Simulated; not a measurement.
**Ge$_{2}$H$_{7}$SF: geometry relaxation (part 1 of 2)**

- system: Ge$_{2}$H$_{7}$SF
- method: RHF/def2-SVP

The run did not end well. The input holds or restrains some coordinates. It belongs to a series of runs on one base structure; here: pulled along the bonds that form and break, towards end B.

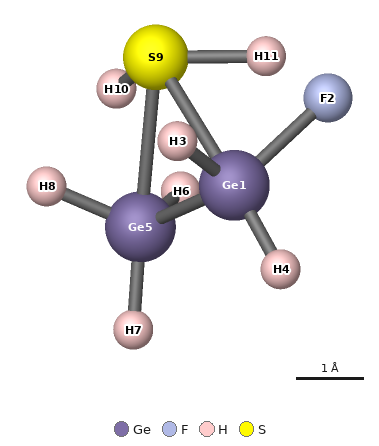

Fig. 1: The starting structure (ball-and-stick view, seen at a tilt; atoms are numbered from 1 in the order of the input). Sticks mark near contacts. Bond lengths as drawn: F–Ge 2.03 Å, Ge–Ge 2.40 Å, Ge–H 1.55 Å, Ge–S 2.55 to 2.64 Å and H–S 1.40 to 1.66 Å.

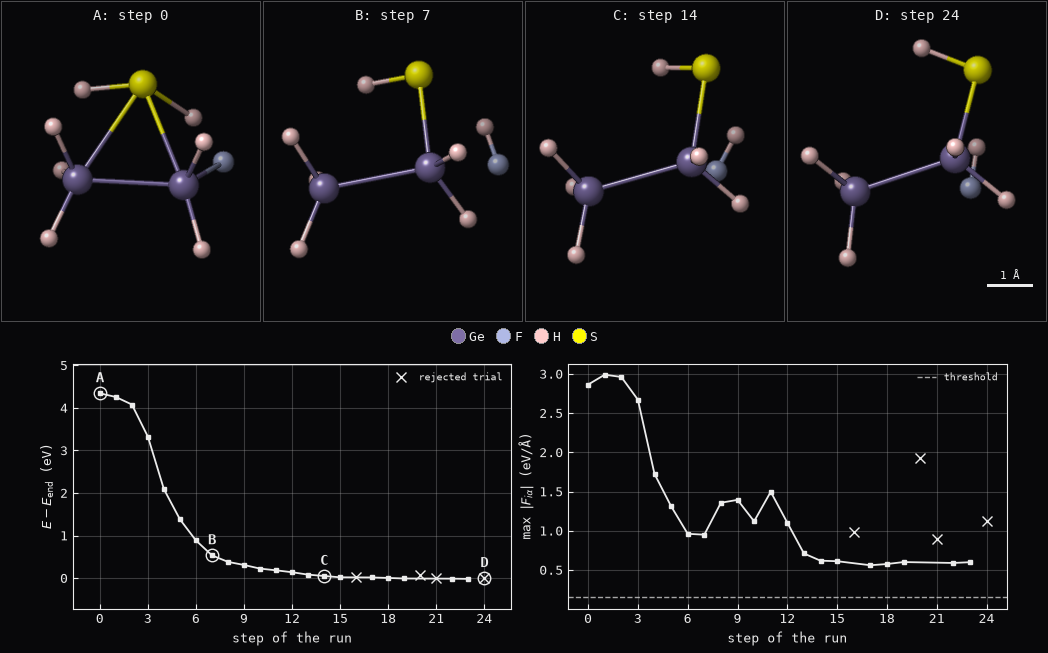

Fig. 2: Frames of the restrained relaxation (ball-and-stick view, seen at a tilt) above the curves, on which the letters mark them (the first geometry is step 0 here and step 1 in the log).

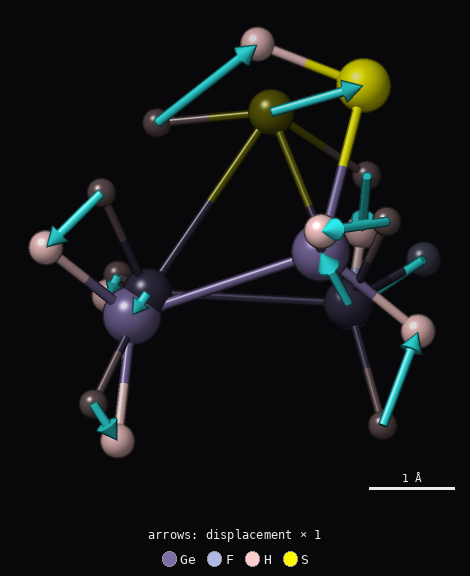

Fig. 3: Start (faint) and end (solid) with the displacements as teal arrows, at true length (ball-and-stick view, seen at a tilt). The two geometries are laid on each other by the best rigid fit. The relaxation stopped without meeting its thresholds, so the last structure isn't shown to be converged. The atom that moves furthest after the best rigid fit is H10 (1.58 Å). By element the largest moves are H 1.58 Å, F 1.23 Å, S 1.15 Å, Ge 0.81 Å. Distances before and after: Ge5–S9 2.639 → 3.883 Å, S9–H11 1.659 → 2.602 Å, Ge1–F2 2.030 → 2.897 Å, Ge1–S9 2.550 → 2.259 Å. New bonds form: F2–H11 (1.20 → 0.93 Å). Bonds break: Ge1–F2 (2.03 → 2.90 Å). Among the angles that change: H4–Ge1–S9 173.4° → 106.1°, Ge5–Ge1–S9 64.4° → 110.9°, H3–Ge1–S9 75.8° → 106.4°. After 24 geometry steps the energy has fallen by 4.344 eV. The largest force component goes from 2.9 to 1.1 eV/Å. The line search rejected the trial steps at points 16, 20, 21, 24 (counted from 0) and went back. (Atoms are counted from 1 in the order of the input.)

The input that produced these results follows, with the program's output.

The input:
```yaml
crystal:
  periodic: [false, false, false]
  atoms:
    - { symbol: Ge, position_ang: [0.0, 0.0, 0.0] }
    - { symbol: F, position_ang: [0.0, 0.0, 2.03] }
    - { symbol: H, position_ang: [1.4616, 0.0, -0.5162] }
    - { symbol: H, position_ang: [-0.73, 1.2648, -0.5162] }
    - { symbol: Ge, position_ang: [-1.1304, -1.9584, -0.7992] }
    - { symbol: H, position_ang: [-1.8281, -2.673, 0.3861] }
    - { symbol: H, position_ang: [-2.1918, -1.5497, -1.8522] }
    - { symbol: H, position_ang: [-0.1029, -2.92, -1.4487] }
    - { symbol: S, position_ang: [0.9489, -2.2261, 0.8041] }
    - { symbol: H, position_ang: [0.0689, -3.26, 0.4622] }
    - { symbol: H, position_ang: [0.4694, -1.1013, 1.926] }
basis:
  gaussian: { orbitals: def2-SVP }
hamiltonian:
  xc: hf
relax:
  f_tol: 0.15
  max_steps: 25
  restrain:
    - { distance: [0, 8], at: 2.25, k: 30.0 }
    - { distance: [10, 1], at: 0.92, k: 30.0 }
    - { distance: [0, 1], at: 2.88, k: 30.0 }
    - { distance: [10, 8], at: 2.6, k: 30.0 }
```

Launch command:
```bash
dft run input.yaml --threads 4 --pin off --max-ram 5120MiB --backend cpu --events-out ev --progress --plain --runs-dir out
```

Log:
```
The last accepted step is kept in [file] (removed where the run ends without a failure and the disk answers)
Engine: dft, x86_64-unknown-linux-gnu
Functional definition: HF
  exchange = exact_x
  correlation = 0
1382 factors; integrals over basis functions are off by at most 5.3e-4 eV
mean field evaluation 1: about -126555.4031 eV, gradient 2.6e1 eV
mean field evaluation 2: about -126555.4538 eV, gradient 2.7e1 eV
mean field evaluation 4: about -126557.5023 eV, gradient 3.3e0 eV
mean field evaluation 8: about -126557.5503 eV, gradient 8.6e-4 eV
mean field -126557.55030858 eV, -4650.9041900515 hartree, gradient 2.1e-5 eV, S^2 0.000000; 0 other end points of the search recorded, 0 dependent functions left out
the calculation of the forces begins
reference -126557.55030858 eV, -4650.9041900515 hartree; 48, 48 occupied and 83, 83 virtual orbitals, 1382 factors
relax step   1: F+E_penalty+E_count = -126557.55030858 eV  Δ(F+E_penalty+E_count) = +0.000e0 eV  max|allowed force component| = 2.864e0 eV/Å  E_restraint = 26.64727708 eV  max|allowed force component, restraints' pulls added| = 2.606e1 eV/Å  Δτ_max = 0.0000 Å  (35 SCF iters, accepted)
  distance Ge 0 - S 8 = 2.5500 Å
  distance H 10 - F 1 = 1.2017 Å
  distance Ge 0 - F 1 = 2.0300 Å
  distance H 10 - S 8 = 1.6594 Å
these checks for a lower state are left out or cut short: starts, cluster_reference, orbital_swaps, neighbouring_geometries, increment
1382 factors; integrals over basis functions are off by at most 4.1e-4 eV
mean field evaluation 16: about -126557.6381 eV, gradient 3.0e-4 eV
mean field -126557.63814058 eV, -4650.9074178181 hartree, gradient 3.9e-5 eV, S^2 0.000000; 0 other end points of the search recorded, 0 dependent functions left out
[... from here on the field's lines of each further geometry are left out, up to the last ...]
relax step   2: F+E_penalty+E_count = -126557.63814058 eV  Δ(F+E_penalty+E_count) = -8.783e-2 eV  max|allowed force component| = 2.990e0 eV/Å  E_restraint = 11.55100188 eV  max|allowed force component, restraints' pulls added| = 1.789e1 eV/Å  Δτ_max = 0.1988 Å  (41 SCF iters, accepted)
relax step   3: F+E_penalty+E_count = -126557.81497913 eV  Δ(F+E_penalty+E_count) = -1.768e-1 eV  max|allowed force component| = 2.962e0 eV/Å  E_restraint = 3.61963445 eV  max|allowed force component, restraints' pulls added| = 8.992e0 eV/Å  Δτ_max = 0.1947 Å  (42 SCF iters, accepted)
relax step   4: F+E_penalty+E_count = -126558.57089042 eV  Δ(F+E_penalty+E_count) = -7.559e-1 eV  max|allowed force component| = 2.671e0 eV/Å  E_restraint = 0.44088122 eV  max|allowed force component, restraints' pulls added| = 1.980e0 eV/Å  Δτ_max = 0.1916 Å  (34 SCF iters, accepted)
relax step   5: F+E_penalty+E_count = -126559.80413543 eV  Δ(F+E_penalty+E_count) = -1.233e0 eV  max|allowed force component| = 1.725e0 eV/Å  E_restraint = 0.10257562 eV  max|allowed force component, restraints' pulls added| = 1.095e0 eV/Å  Δτ_max = 0.1949 Å  (34 SCF iters, accepted)
relax step   6: F+E_penalty+E_count = -126560.51246191 eV  Δ(F+E_penalty+E_count) = -7.083e-1 eV  max|allowed force component| = 1.313e0 eV/Å  E_restraint = 0.03581535 eV  max|allowed force component, restraints' pulls added| = 9.098e-1 eV/Å  Δτ_max = 0.1949 Å  (32 SCF iters, accepted)
relax step   7: F+E_penalty+E_count = -126561.00944160 eV  Δ(F+E_penalty+E_count) = -4.970e-1 eV  max|allowed force component| = 9.615e-1 eV/Å  E_restraint = 0.01614795 eV  max|allowed force component, restraints' pulls added| = 6.106e-1 eV/Å  Δτ_max = 0.1978 Å  (33 SCF iters, accepted)
relax step   8: F+E_penalty+E_count = -126561.35893019 eV  Δ(F+E_penalty+E_count) = -3.495e-1 eV  max|allowed force component| = 9.502e-1 eV/Å  E_restraint = 0.01487033 eV  max|allowed force component, restraints' pulls added| = 3.938e-1 eV/Å  Δτ_max = 0.2000 Å  (33 SCF iters, accepted)
relax step   9: F+E_penalty+E_count = -126561.51210705 eV  Δ(F+E_penalty+E_count) = -1.532e-1 eV  max|allowed force component| = 1.357e0 eV/Å  E_restraint = 0.01148389 eV  max|allowed force component, restraints' pulls added| = 8.096e-1 eV/Å  Δτ_max = 0.2000 Å  (32 SCF iters, accepted)
relax step  10: F+E_penalty+E_count = -126561.58452465 eV  Δ(F+E_penalty+E_count) = -7.242e-2 eV  max|allowed force component| = 1.394e0 eV/Å  E_restraint = 0.01883881 eV  max|allowed force component, restraints' pulls added| = 1.122e0 eV/Å  Δτ_max = 0.1950 Å  (33 SCF iters, accepted)
relax step  11: F+E_penalty+E_count = -126561.67020192 eV  Δ(F+E_penalty+E_count) = -8.568e-2 eV  max|allowed force component| = 1.121e0 eV/Å  E_restraint = 0.01542411 eV  max|allowed force component, restraints' pulls added| = 5.112e-1 eV/Å  Δτ_max = 0.2000 Å  (32 SCF iters, accepted)
relax step  12: F+E_penalty+E_count = -126561.71030351 eV  Δ(F+E_penalty+E_count) = -4.010e-2 eV  max|allowed force component| = 1.497e0 eV/Å  E_restraint = 0.02572290 eV  max|allowed force component, restraints' pulls added| = 1.919e0 eV/Å  Δτ_max = 0.1950 Å  (31 SCF iters, accepted)
relax step  13: F+E_penalty+E_count = -126561.75509551 eV  Δ(F+E_penalty+E_count) = -4.479e-2 eV  max|allowed force component| = 1.103e0 eV/Å  E_restraint = 0.01722348 eV  max|allowed force component, restraints' pulls added| = 1.277e0 eV/Å  Δτ_max = 0.1916 Å  (33 SCF iters, accepted)
relax step  14: F+E_penalty+E_count = -126561.81203299 eV  Δ(F+E_penalty+E_count) = -5.694e-2 eV  max|allowed force component| = 7.106e-1 eV/Å  E_restraint = 0.00885458 eV  max|allowed force component, restraints' pulls added| = 2.445e-1 eV/Å  Δτ_max = 0.1994 Å  (31 SCF iters, accepted)
relax step  15: F+E_penalty+E_count = -126561.84359934 eV  Δ(F+E_penalty+E_count) = -3.157e-2 eV  max|allowed force component| = 6.184e-1 eV/Å  E_restraint = 0.00796089 eV  max|allowed force component, restraints' pulls added| = 2.145e-1 eV/Å  Δτ_max = 0.1853 Å  (33 SCF iters, accepted)
relax step  16: F+E_penalty+E_count = -126561.87447061 eV  Δ(F+E_penalty+E_count) = -3.087e-2 eV  max|allowed force component| = 6.122e-1 eV/Å  E_restraint = 0.00603813 eV  max|allowed force component, restraints' pulls added| = 9.561e-2 eV/Å  Δτ_max = 0.1991 Å  (32 SCF iters, accepted)
relax step  17: F+E_penalty+E_count = -126561.87134351 eV  Δ(F+E_penalty+E_count) = +3.127e-3 eV  max|allowed force component| = 9.822e-1 eV/Å  E_restraint = 0.02341612 eV  max|allowed force component, restraints' pulls added| = 1.212e0 eV/Å  Δτ_max = 0.1950 Å  (31 SCF iters, rejected (line search))
relax step  18: F+E_penalty+E_count = -126561.87801018 eV  Δ(F+E_penalty+E_count) = -3.540e-3 eV  max|allowed force component| = 5.606e-1 eV/Å  E_restraint = 0.00545793 eV  max|allowed force component, restraints' pulls added| = 3.444e-1 eV/Å  Δτ_max = 0.0951 Å  (32 SCF iters, accepted)
relax step  19: F+E_penalty+E_count = -126561.88946709 eV  Δ(F+E_penalty+E_count) = -1.146e-2 eV  max|allowed force component| = 5.760e-1 eV/Å  E_restraint = 0.01214662 eV  max|allowed force component, restraints' pulls added| = 5.701e-1 eV/Å  Δτ_max = 0.0989 Å  (34 SCF iters, accepted)
relax step  20: F+E_penalty+E_count = -126561.90248859 eV  Δ(F+E_penalty+E_count) = -1.302e-2 eV  max|allowed force component| = 6.012e-1 eV/Å  E_restraint = 0.00704551 eV  max|allowed force component, restraints' pulls added| = 1.236e-1 eV/Å  Δτ_max = 0.1500 Å  (32 SCF iters, accepted)
relax step  21: F+E_penalty+E_count = -126561.82675747 eV  Δ(F+E_penalty+E_count) = +7.573e-2 eV  max|allowed force component| = 1.924e0 eV/Å  E_restraint = 0.02687347 eV  max|allowed force component, restraints' pulls added| = 2.827e0 eV/Å  Δτ_max = 0.1912 Å  (32 SCF iters, rejected (line search))
relax step  22: F+E_penalty+E_count = -126561.89898550 eV  Δ(F+E_penalty+E_count) = +3.503e-3 eV  max|allowed force component| = 8.982e-1 eV/Å  E_restraint = 0.00539253 eV  max|allowed force component, restraints' pulls added| = 9.337e-1 eV/Å  Δτ_max = 0.0937 Å  (33 SCF iters, rejected (line search))
relax step  23: F+E_penalty+E_count = -126561.90650083 eV  Δ(F+E_penalty+E_count) = -4.012e-3 eV  max|allowed force component| = 5.897e-1 eV/Å  E_restraint = 0.00553292 eV  max|allowed force component, restraints' pulls added| = 2.460e-1 eV/Å  Δτ_max = 0.0452 Å  (34 SCF iters, accepted)
the calculation of the forces begins
reference -126561.91150420 eV, -4651.0644610346 hartree; 48, 48 occupied and 83, 83 virtual orbitals, 1383 factors
relax step  24: F+E_penalty+E_count = -126561.91150420 eV  Δ(F+E_penalty+E_count) = -5.003e-3 eV  max|allowed force component| = 5.993e-1 eV/Å  E_restraint = 0.00542715 eV  max|allowed force component, restraints' pulls added| = 2.704e-1 eV/Å  Δτ_max = 0.1000 Å  (32 SCF iters, accepted)
  distance Ge 0 - S 8 = 2.2586 Å
  distance H 10 - F 1 = 0.9137 Å
  distance Ge 0 - F 1 = 2.8952 Å
  distance H 10 - S 8 = 2.5959 Å
these checks for a lower state are left out or cut short: starts, cluster_reference, orbital_swaps, neighbouring_geometries, increment
1383 factors; integrals over basis functions are off by at most 3.4e-4 eV
mean field -126561.89450224 eV, -4651.0638362241 hartree, gradient 2.0e-5 eV, S^2 0.000000; 0 other end points of the search recorded, 0 dependent functions left out
the calculation of the forces begins
reference -126561.89450224 eV, -4651.0638362241 hartree; 48, 48 occupied and 83, 83 virtual orbitals, 1383 factors
relax step  25: F+E_penalty+E_count = -126561.89450224 eV  Δ(F+E_penalty+E_count) = +1.700e-2 eV  max|allowed force component| = 1.120e0 eV/Å  E_restraint = 0.00832922 eV  max|allowed force component, restraints' pulls added| = 1.549e0 eV/Å  Δτ_max = 0.1484 Å  (31 SCF iters, rejected (line search))
  distance Ge 0 - S 8 = 2.2586 Å
  distance H 10 - F 1 = 0.9335 Å
  distance Ge 0 - F 1 = 2.8972 Å
  distance H 10 - S 8 = 2.6024 Å
Unfinished report: {"positions_ang":[[0.5049157374984962,-0.5509161356525616,-0.3560746300719744],[-1.1178865009881642,-0.4897079861393972,2.0408095746909964],[1.400424683496727,-0.3673775399807768,-1.5951276438865074],[0.18660482766672273,0.8346282007479316,0.19165221640777996],[-1.416951188196565,-1.9410259824902878,-0.9794750042188168],[-2.0925009509546677,-2.563290857400776,0.24302957028466757],[-2.4283963180757975,-1.099110308790985,-1.7682242098056624],[-0.9026992640910132,-3.068094296802896,-1.8898729071873237],[1.7683106402737816,-1.5730370052694416,1.212451187225959],[1.4234698527100325,-2.8334624566362066,0.9115734088313739],[-0.3596915193395517,-0.7723056315846005,2.465158437729508]],"unchecked":["starts","cluster_reference","orbital_swaps","neighbouring_geometries","increment"],"mean_field":{"relativity":"none","state":{"energy":{"ev":-126561.91150420047,"hartree":-4651.064461034599},"converged":true,"gradient_ev":0.000018994280573806238,"stability":{"kind":"minimum","curvature_ev":35.493359498380855},"curvature_floor_ev":0.00030000000000000003,"spin_squared":1.4210854715202004e-14},"others":[],"fillings":{"estimated":0,"unestimated":0,"tried":0,"untried":0,"excluded_magnetic_sites":0},"n_dropped_functions":0,"n_trapped_functions":0,"passes":{"evaluations":4,"products":28},"factors":{"origin":"Cholesky decomposition","count":1383,"bound_ev":0.00034347613028892386},"gradient_stop_ev":0.00009,"reference_kind":"stationary","symmetry":{"irreps":["A"],"axes":[[0.9998311794149766,-0.016122478008380927,0.00881353348700026],[0.016236952039793858,0.9997826797265925,-0.013074964901345588],[-0.00860081729341088,0.013215862498651322,0.9998756757318894]],"occupied":[{"A":48},{"A":48}]},"held":{"pivots":1382,"left_out":0,"joined":1},"density_repulsion":{"missed_ev":0.000013383740914277675,"excess_ev":0.0,"most_excess_ev":0.0002592,"are_drawn_again":false,"n_first_factors":1383,"energy_change_ev":0.0,"n_dropped_ends":0}},"factors":{"origin":"Cholesky decomposition","count":1383,"bound_ev":0.00034347613028892386},"n_frozen":0,"n_occupied":[48,48],"n_virtual":[83,83],"reference":{"ev":-126561.91150420047,"hartree":-4651.064461034599},"total":{"ev":-126561.91150420047,"hartree":-4651.064461034599},"forces_ev_per_angstrom":[[0.13458710581060523,0.0842753934659897,-0.5709631392996186],[0.12877609112109872,-0.11334030901808424,0.5993271738296319],[0.003825618827226568,-0.009640307239303925,0.00019100257139099941],[0.011517413874885103,0.013772611544089725,-0.0009462095823655781],[-0.019072159839925426,-0.0023247724713819752,0.01575317292069275],[0.005386485561249991,-0.0004519149568683041,-0.0063683843553838495],[-0.005487514888302083,0.001869244004135538,0.011090647811369866],[-0.004709784146846649,0.002077336140103163,-0.006928063633874301],[0.021644121710334863,-0.20449925260160903,0.20663394048022382],[0.05140598645004205,0.1546460723644989,0.02678222004547085],[-0.3278733644872842,0.07361589876522258,-0.2745723607822512]],"charge_distribution":{"dipole_moment_e_ang":[-0.02537204369744862,-0.15724671055888156,-0.04217388821867927],"mulliken_charges_e":[0.4453759139628026,-0.252830435405782,-0.1176927693986991,-0.08902655694790229,0.35357176954545366,-0.09803329837268726,-0.10701204333289471,-0.11653780663549118,-0.36923961945305805,0.08547282181246241,0.2659520242258149],"lowdin_charges_e":[0.02932306093901005,0.10256903161063669,-0.07709881169752797,-0.06767051738867869,0.1949269300931391,-0.06196837408289424,-0.06258451816080579,-0.06708566072868094,0.12097411911504707,-0.02714184472756731,-0.0842434149716369]},"n_threads":4,"memory_gib":4.261363637633622,"seconds":{"hamiltonian":0.927833592,"orbitals":0.0,"second_order":0.0,"solver_start":0.0,"cycles":0.0,"cycle":0.0,"perturbative":0.0,"full_ci_increment":0.0,"forces":0.0}}
this run last wrote the structure of step 24 to [file]
Error: geometry relaxation did not converge after 25 steps: max|allowed force component| = 5.99e-1 eV/Å without the restraints, 2.70e-1 eV/Å with the forces of `relax.restrain` added, the figure compared with `relax.f_tol` (threshold 1.5e-1). Raise `relax.max_steps` over both its present limit and 25, loosen `relax.f_tol`, or start from a geometry closer to equilibrium; or lower a very stiff `relax.restrain[].k`, which can take fewer steps but ends farther from `at`. Where this run's directory can be resumed (`checkpoint.write`), a resume goes on for up to `relax.max_steps` more
```

Trajectory as extended XYZ (Å, eV, eV/Å), 25 frames, from step=1 to step=25:
```
11
Properties=species:S:1:pos:R:3:forces:R:3 step=1 energy=-126557.55031
Ge    0.0000    0.0000    0.0000   -0.2818   0.5232  -1.3573
F     0.0000    0.0000    2.0300    0.2697  -0.1099  -1.7821
H     1.4616    0.0000   -0.5162   -0.4613   0.6416   0.4444
H    -0.7300    1.2648   -0.5162    0.0979   0.5503   1.1333
Ge   -1.1304   -1.9584   -0.7992   -2.0351   0.2218  -1.6588
H    -1.8281   -2.6730    0.3861   -0.2665   0.2494  -0.4820
H    -2.1918   -1.5497   -1.8522   -0.2379  -0.1752  -0.0997
H    -0.1029   -2.9200   -1.4487   -0.6389   0.4059  -0.4537
S     0.9489   -2.2261    0.8041    2.6608  -2.8641   2.8379
H     0.0689   -3.2600    0.4622    1.3810   1.3667   1.8457
H     0.4694   -1.1013    1.9260   -0.4880  -0.8097  -0.4278
11
Properties=species:S:1:pos:R:3:forces:R:3 step=2 energy=-126557.63814
Ge    0.0278   -0.0858   -0.1410   -0.5717   1.0467  -1.0048
F     0.0028    0.0004    2.1783    1.1607  -2.8373  -1.3740
H     1.4706    0.0083   -0.5181    0.4347   0.5816  -0.1211
H    -0.7243    1.2652   -0.5001    0.3791  -0.0828   1.2931
Ge   -1.1587   -1.9650   -0.8239   -1.8618  -0.8434  -1.8724
H    -1.8329   -2.6695    0.3789   -0.2571   0.3623  -0.4338
H    -2.2005   -1.5509   -1.8583   -0.6180  -0.0940  -0.3346
H    -0.1128   -2.9145   -1.4564   -0.9127   0.3422  -0.6618
S     1.0124   -2.2813    0.6711    2.1450  -1.5967   2.9902
H     0.0767   -3.2572    0.4819    1.1729   0.7295   1.1249
H     0.4044   -0.9734    2.0636   -1.0713   2.3920   0.3942
11
Properties=species:S:1:pos:R:3:forces:R:3 step=3 energy=-126557.81498
Ge    0.0614   -0.1691   -0.2658   -0.8191   1.6490  -0.6493
F     0.0116   -0.0252    2.3119   -0.9403   2.1205  -0.0589
H     1.4875    0.0160   -0.5260    1.1276   0.6015  -0.5852
H    -0.7147    1.2556   -0.4789    0.6308  -0.7667   1.3040
Ge   -1.1854   -1.9859   -0.8530   -1.9414  -1.2956  -2.1060
H    -1.8369   -2.6634    0.3735   -0.2452   0.3911  -0.3792
H    -2.2138   -1.5515   -1.8657   -0.9341  -0.1044  -0.5221
H    -0.1279   -2.9121   -1.4698   -1.0089   0.0625  -0.8332
S     1.0475   -2.2975    0.5675    2.1994  -0.9305   2.9616
H     0.0925   -3.2514    0.4913    0.9446   0.4965   0.7970
H     0.3438   -0.8391    2.1909    0.9868  -2.2239   0.0715
```

Time and hardware: the run behind this (11 atoms in its input) lasted 25 s of wall time on 4 threads of Intel Xeon 6975P-C (Granite Rapids). The host was shared, so the time is rough. The program was a development build.
